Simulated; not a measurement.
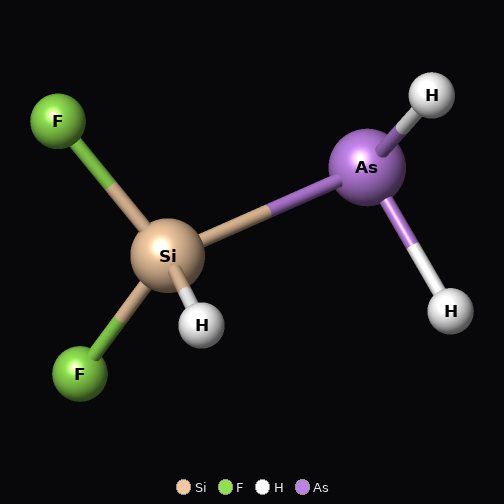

Harmonic vibrations computed with RKS PBE0-D4/def2-TZVP at a stationary point of the same level.

Is this a minimum or a saddle point?

Answer. A minimum: no imaginary frequency, and the lowest mode lies at 114 cm⁻¹.

List the wavenumbers.

Answer. 15 modes: 114, 153, 195, 321, 384, 600, 628, 820, 822, 869, 951, 982, 2206, 2218, 2253 cm⁻¹.

Timing: the PBE0-D4/def2-TZVP vibrational analysis behind this (7 atoms in its input) took 78 s on 4 threads (processor not recorded). The program was a development build.
